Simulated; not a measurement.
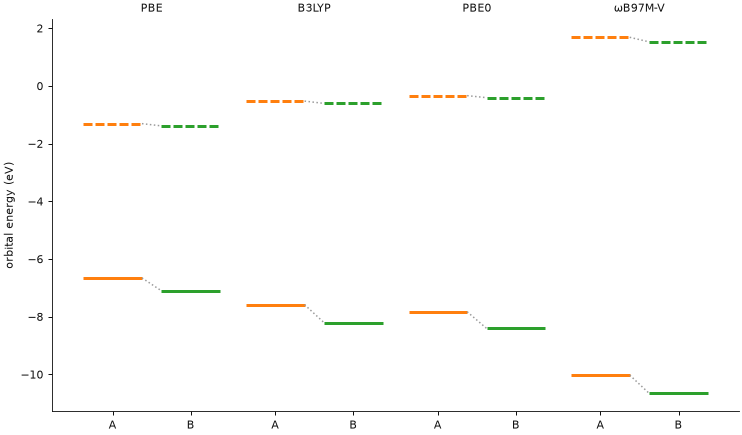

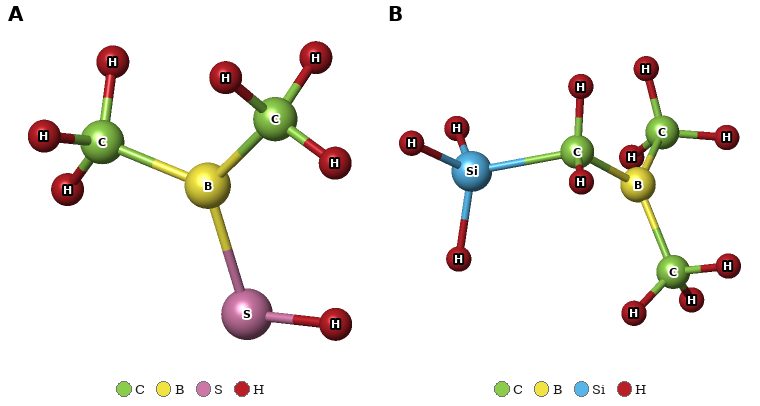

One change: A, C₂H₇BS (SMILES CB(C)S), becomes B, C₃H₁₁BSi (SMILES CB(C)C[SiH3]). SH on B is replaced by CH₅Si (bound through C). HOMO (solid) and LUMO (dashed) computed in def2-TZVPP at PBE0-D4/def2-TZVP geometries, both minima by their frequencies, gas phase. Empty levels above zero depend strongly on the basis.

Question: What does the change do to HOMO and LUMO?

Answer: PBE: the HOMO falls by 0.45 eV, the LUMO falls by 0.08 eV, and the separation goes from 5.35 to 5.72 eV. B3LYP: the HOMO falls by 0.62 eV, the LUMO falls by 0.08 eV, and the separation goes from 7.06 to 7.60 eV. PBE0: the HOMO falls by 0.58 eV, the LUMO falls by 0.07 eV, and the separation goes from 7.49 to 8.00 eV. ωB97M-V: the HOMO falls by 0.64 eV, the LUMO falls by 0.16 eV, and the separation goes from 11.71 to 12.19 eV.

Question: Do the functionals agree on the effect?

Answer: They agree on the direction for both levels; the HOMO shift lies between −0.64 and −0.45 eV and the LUMO shift between −0.16 and −0.07 eV, while the separations themselves differ by up to 6.5 eV between functionals.

Known limits of this run: one conformer of each flexible molecule.
